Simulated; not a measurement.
# Honeycomb SiC 3 layers from above and from the side

Honeycomb SiC 3 layers; a = 3.128 Å in the plane. This is the relaxed structure, by PBE with D3(BJ) dispersion.

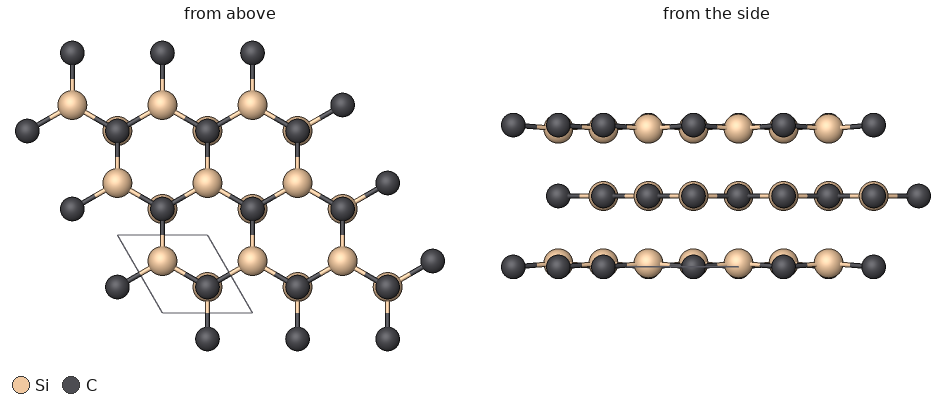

Three layers lie on one another. The gap between them, from the highest nuclei of one to the lowest of the next, measures 2.34 Å, and no bonds cross it. Atoms on its two sides lie straight above one another. Each Si has three C neighbours, 1.81 Å away, in a flat triangle.

Cost of the run (cell relaxation, PBE-D3(BJ), SiC, 6 atoms, k-mesh 12×12×1, cutoff 420 eV): 2.9 min of wall time on 2 threads of Arm Neoverse N1, shared host.
